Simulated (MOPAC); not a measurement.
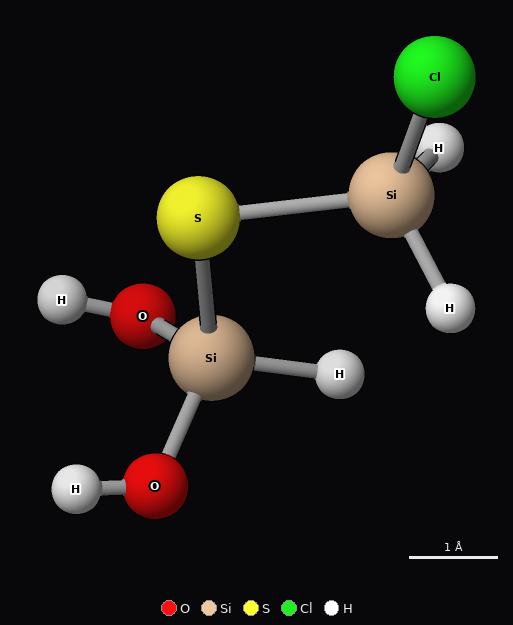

*The structure as given in the input (ball-and-stick view, seen at a tilt).*

# Run report: Si$_{2}$H$_{5}$SClO$_{2}$, property calculation (part 1 of 2)

System: Si$_{2}$H$_{5}$SClO$_{2}$.
Method: PM3, closed shell (MOPAC 23.2.5).

The geometry was optimised with PM3.

### Input file (input.mop)
```
DENSITY 1SCF VECTORS BONDS PM3 AUX(PRECISION=6) T=10M THREADS=1
ClH5O2SSi2
O[SiH](O)S[SiH2]Cl
O      0.000000 +1     0.000000 +1     0.000000 +1
Si     1.681376 +1     0.000000 +1     0.000000 +1
O      2.224169 +1     1.591343 +1     0.000000 +1
S      2.528082 +1    -1.182044 +1     1.770933 +1
Si     3.560793 +1    -2.649740 +1     0.451310 +1
Cl     4.471786 +1    -4.142095 +1     1.597783 +1
H     -0.457393 +1     0.349106 +1     0.748315 +1
H      2.168101 +1    -0.676442 +1    -1.259697 +1
H      2.027346 +1     2.143214 +1     0.739926 +1
H      4.632708 +1    -1.990009 +1    -0.351374 +1
H      2.592531 +1    -3.318578 +1    -0.467792 +1
```

Hardware: 1 thread of Arm Neoverse N1, 98 GiB of memory available, shared host.

Launch command:
```bash
mopac input.mop
```

### Log
```
MOPAC v23.2.5
PM3 CALCULATION RESULTS

 *  PM3        - The PM3 Hamiltonian to be used
 *  1SCF       - DO 1 SCF AND THEN STOP
 *  THREADS=1  - MULTI-THREADING NOT USED
 *  AUX        - OUTPUT AUXILIARY INFORMATION
 *  VECTORS    - FINAL EIGENVECTORS TO BE PRINTED
 *  DENSITY    - FINAL DENSITY MATRIX TO BE PRINTED
 *  BONDS      - FINAL BOND-ORDER MATRIX TO BE PRINTED
DENSITY 1SCF VECTORS BONDS PM3 AUX(PRECISION=6) T=10M THREADS=1
 ClH5O2SSi2
 O[SiH](O)S[SiH2]Cl
   ATOM   CHEMICAL          X               Y               Z
  NUMBER   SYMBOL      (ANGSTROMS)     (ANGSTROMS)     (ANGSTROMS)

     1       O          0.00000000  *   0.00000000  *   0.00000000  *
     2      Si          1.68137600  *   0.00000000  *   0.00000000  *
     3       O          2.22416900  *   1.59134300  *   0.00000000  *
     4       S          2.52808200  *  -1.18204400  *   1.77093300  *
     5      Si          3.56079300  *  -2.64974000  *   0.45131000  *
     6      Cl          4.47178600  *  -4.14209500  *   1.59778300  *
     7       H         -0.45739300  *   0.34910600  *   0.74831500  *
     8       H          2.16810100  *  -0.67644200  *  -1.25969700  *
     9       H          2.02734600  *   2.14321400  *   0.73992600  *
    10       H          4.63270800  *  -1.99000900  *  -0.35137400  *
    11       H          2.59253100  *  -3.31857800  *  -0.46779200  *

          CARTESIAN COORDINATES

    NO.       ATOM           X           Y           Z

     1         O          0.0000      0.0000      0.0000
     2        Si          1.6814      0.0000      0.0000
     3         O          2.2242      1.5913      0.0000
     4         S          2.5281     -1.1820      1.7709
     5        Si          3.5608     -2.6497      0.4513
     6        Cl          4.4718     -4.1421      1.5978
     7         H         -0.4574      0.3491      0.7483
     8         H          2.1681     -0.6764     -1.2597
     9         H          2.0273      2.1432      0.7399
    10         H          4.6327     -1.9900     -0.3514
    11         H          2.5925     -3.3186     -0.4678

           Empirical Formula: H5 O2 Si2 S Cl  =    11 atoms

      MOLECULAR POINT GROUP   :   Cs

      RHF CALCULATION, NO. OF DOUBLY OCCUPIED LEVELS = 19

 -------------------------------------------------------------------------------
 DENSITY 1SCF VECTORS BONDS PM3 AUX(PRECISION=6) T=10M THREADS=1
 ClH5O2SSi2
 O[SiH](O)S[SiH2]Cl

     1SCF WAS SPECIFIED, SO BFGS WAS NOT USED
     SCF FIELD WAS ACHIEVED

                              PM3 CALCULATION

          FINAL HEAT OF FORMATION =       -199.75010 KCAL/MOL =    -835.75441 KJ/MOL

          COSMO AREA              =        170.02 SQUARE ANGSTROMS
          COSMO VOLUME            =        171.29 CUBIC ANGSTROMS

          IONIZATION POTENTIAL    =          9.041092 EV
          HOMO LUMO ENERGIES (EV) =         -9.041 -1.560
          NO. OF FILLED LEVELS    =         19
          MOLECULAR WEIGHT        =        160.7223         POINT GROUP:  Cs

          MOLECULAR DIMENSIONS (Angstroms)

            Atom       Atom       Distance
            H     9   Cl     6     6.79826
            H    10    H     7     4.21140
            S     4    H     8     2.76888

          SCF CALCULATIONS        =          1

          WALL-CLOCK TIME         =      0.012 SECONDS
          COMPUTATION TIME        =      0.014 SECONDS

   ATOM   CHEMICAL          X               Y               Z
  NUMBER   SYMBOL      (ANGSTROMS)     (ANGSTROMS)     (ANGSTROMS)

     1       O          0.00000000  *   0.00000000  *   0.00000000  *
     2      Si          1.68137600  *   0.00000000  *   0.00000000  *
     3       O          2.22416900  *   1.59134300  *   0.00000000  *
     4       S          2.52808200  *  -1.18204400  *   1.77093300  *
     5      Si          3.56079300  *  -2.64974000  *   0.45131000  *
     6      Cl          4.47178600  *  -4.14209500  *   1.59778300  *
     7       H         -0.45739300  *   0.34910600  *   0.74831500  *
     8       H          2.16810100  *  -0.67644200  *  -1.25969700  *
     9       H          2.02734600  *   2.14321400  *   0.73992600  *
    10       H          4.63270800  *  -1.99000900  *  -0.35137400  *
    11       H          2.59253100  *  -3.31857800  *  -0.46779200  *

                             CARTESIAN COORDINATES

   1    O        0.000000000     0.000000000     0.000000000
   2   Si        1.681376000     0.000000000     0.000000000
   3    O        2.224169000     1.591343000     0.000000000
   4    S        2.528082000    -1.182044000     1.770933000
   5   Si        3.560793000    -2.649740000     0.451310000
   6   Cl        4.471786000    -4.142095000     1.597783000
   7    H       -0.457393000     0.349106000     0.748315000
   8    H        2.168101000    -0.676442000    -1.259697000
   9    H        2.027346000     2.143214000     0.739926000
  10    H        4.632708000    -1.990009000    -0.351374000
  11    H        2.592531000    -3.318578000    -0.467792000

           Empirical Formula: H5 O2 Si2 S Cl  =    11 atoms

      MOLECULAR POINT GROUP   :   Cs

                EIGENVECTORS

   Root No.      11        12        13        14        15        16        17        18

                11 ????   12 ????    8 a'      4 a"      9 a'      5 a"     10 a'     11 a'

               -12.675   -12.633   -12.221   -11.785   -11.293   -10.331   -10.260    -9.888

  S   O    1   -0.0828    0.1077   -0.0292   -0.0349    0.0454   -0.0010    0.0216   -0.0363
  Px  O    1    0.2982   -0.0158    0.0711    0.3430    0.1328   -0.0570   -0.0967    0.0744
  Py  O    1   -0.3264   -0.3609   -0.1512    0.6142   -0.1463    0.0230    0.1264   -0.1533
  Pz  O    1    0.4372   -0.0852    0.1970   -0.0200    0.0267   -0.0541   -0.1734    0.1884
  S  Si    2   -0.0140   -0.0577    0.1241   -0.0012   -0.1683   -0.0045    0.0283   -0.0386
  Px Si    2   -0.1934    0.0412    0.0493   -0.0802   -0.1201   -0.0036    0.0458   -0.0568
  Py Si    2   -0.1358    0.0594   -0.0642   -0.0567    0.1678   -0.0033   -0.0627    0.0788
  Pz Si    2    0.0930    0.2867   -0.0475    0.0020    0.2347    0.0231    0.1499   -0.2539
  S   O    3    0.1334    0.0459   -0.0317    0.0361    0.0459    0.0085    0.0201   -0.0356
  Px  O    3    0.0547    0.4093    0.1138    0.6876    0.0767   -0.0146   -0.0884    0.1231
  Py  O    3    0.2501   -0.2934   -0.1232    0.1278   -0.1751   -0.0412    0.1419   -0.1201
  Pz  O    3   -0.4044    0.1780    0.2101    0.0269    0.0263    0.0164   -0.1837    0.1929
  S   S    4    0.0090    0.0359   -0.1878   -0.0033   -0.0865   -0.0045   -0.0206    0.1803
  Px  S    4   -0.0130   -0.1359    0.2199   -0.0127    0.1357   -0.2345   -0.2400    0.0386
  Py  S    4    0.0683    0.1473   -0.3154   -0.0164   -0.1896   -0.1206    0.3816   -0.0545
  Pz  S    4    0.0315    0.1057   -0.1757   -0.0057   -0.1419   -0.0186   -0.1107    0.6786
  S  Si    5    0.0221    0.0763    0.0836    0.0014    0.1222    0.0044    0.0065   -0.0469
  Px Si    5    0.3018    0.0721   -0.0822    0.0101   -0.2070   -0.1392    0.0712    0.0625
  Py Si    5    0.0906   -0.3157    0.1093    0.0178    0.3014   -0.0933   -0.0695   -0.0892
  Pz Si    5    0.0152    0.0253    0.4682    0.0003   -0.1202   -0.0159   -0.0820   -0.1725
  S  Cl    6   -0.0172   -0.0610   -0.0334    0.0014    0.0562    0.0001   -0.0067    0.0023
  Px Cl    6    0.1583   -0.2002   -0.2510    0.0227    0.1241    0.7303   -0.3652   -0.0475
  Py Cl    6    0.1841    0.1749    0.3872    0.0082   -0.2877    0.5177    0.3730    0.0569
  Pz Cl    6   -0.0770   -0.3011    0.2333    0.0119    0.4601    0.0959    0.5724    0.3738
  S   H    7    0.0368   -0.1487    0.0467    0.0168   -0.0993   -0.0026   -0.0290    0.0503
  S   H    8   -0.0991   -0.3125    0.1165   -0.0018   -0.4168   -0.0216   -0.0735    0.2351
  S   H    9   -0.1187   -0.1039    0.0486   -0.0188   -0.1000   -0.0096   -0.0275    0.0492
  S   H   10    0.2303   -0.0658   -0.2017    0.0159    0.1348   -0.1915    0.0997    0.1390
  S   H   11   -0.2133    0.0922   -0.2208   -0.0132    0.1517    0.2107    0.0563    0.1573

   Root No.      19        20        21        22        23        24        25        26

                 6 a"     12 a'     13 a'     14 a'     15 a'      7 a"     16 a'     17 a'

                -9.041    -1.560    -1.030    -0.069     1.073     1.125     1.193     1.771

  S   O    1    0.0237   -0.0069    0.0030    0.0293    0.1305    0.2221   -0.0602   -0.1011
  Px  O    1    0.0971   -0.0930   -0.0971    0.0376    0.1752    0.2664   -0.0856   -0.2441
  Py  O    1   -0.0262    0.0490    0.0815    0.0320    0.0976   -0.0556   -0.0741   -0.0989
  Pz  O    1    0.0630   -0.0873   -0.0817   -0.0092    0.0155    0.1274   -0.0089   -0.0734
  S  Si    2   -0.0044    0.2703    0.4288   -0.0749   -0.4643   -0.0125    0.1460    0.1500
  Px Si    2    0.0412    0.1027    0.1906    0.0378    0.1205    0.6725   -0.0945   -0.3381
  Py Si    2    0.0340   -0.1412   -0.2681   -0.0584   -0.1726    0.4576    0.2326    0.4996
  Pz Si    2    0.0021    0.2635    0.3049    0.1285    0.4490    0.0130   -0.1527    0.4122
  S   O    3   -0.0225   -0.0080    0.0032    0.0309    0.1313   -0.2106   -0.0909   -0.1091
  Px  O    3    0.0078   -0.0161   -0.0458   -0.0430   -0.1510    0.0201    0.1025    0.1733
  Py  O    3    0.0948    0.1044    0.1162   -0.0276   -0.1358    0.2553    0.0945    0.2094
  Pz  O    3   -0.0614   -0.0888   -0.0828   -0.0086    0.0141   -0.1251   -0.0258   -0.0775
  S   S    4    0.0006   -0.1561   -0.0296   -0.0555   -0.0412    0.0013   -0.0215   -0.0005
  Px  S    4    0.7335   -0.1157    0.3055   -0.0131    0.0194   -0.1000   -0.1079    0.0543
  Py  S    4    0.5172    0.1702   -0.4271    0.0076   -0.0228   -0.0890    0.1445   -0.1233
  Pz  S    4   -0.0030    0.5226    0.1452    0.1974    0.0120    0.0063   -0.0709   -0.0431
  S  Si    5   -0.0005    0.4585   -0.3055   -0.3725   -0.0739    0.0158   -0.2579    0.0076
  Px Si    5   -0.1245   -0.1641    0.1655   -0.3624    0.0909   -0.0686   -0.0230    0.1282
  Py Si    5   -0.0798    0.2249   -0.2423    0.5695   -0.1470   -0.0434   -0.0247    0.1049
  Pz Si    5   -0.0044    0.3113   -0.0748   -0.1172    0.2758   -0.0484    0.6322   -0.1328
  S  Cl    6    0.0001   -0.0185   -0.0142    0.1031   -0.0370    0.0028   -0.0376    0.0120
  Px Cl    6    0.1099    0.1107   -0.0022   -0.2057    0.0643    0.0042    0.0732   -0.0401
  Py Cl    6    0.0872   -0.1704   -0.0017    0.3408   -0.1054    0.0150   -0.1114    0.0257
  Pz Cl    6   -0.0005    0.0100    0.0481   -0.3139    0.0559   -0.0001    0.0004   -0.0121
  S   H    7   -0.0146   -0.0103   -0.0159   -0.0276   -0.1261   -0.1465    0.0457   -0.0285
  S   H    8   -0.0051   -0.0335   -0.2092    0.0198    0.4774    0.0050   -0.0623    0.4160
  S   H    9    0.0126   -0.0090   -0.0149   -0.0284   -0.1256    0.1394    0.0654   -0.0237
  S   H   10   -0.2525   -0.1058    0.1366    0.1507    0.1172    0.0136    0.3959   -0.1523
  S   H   11    0.2407   -0.1029    0.1467    0.1529    0.1230   -0.0656    0.3950    0.0402

              NET ATOMIC CHARGES AND DIPOLE CONTRIBUTIONS
```
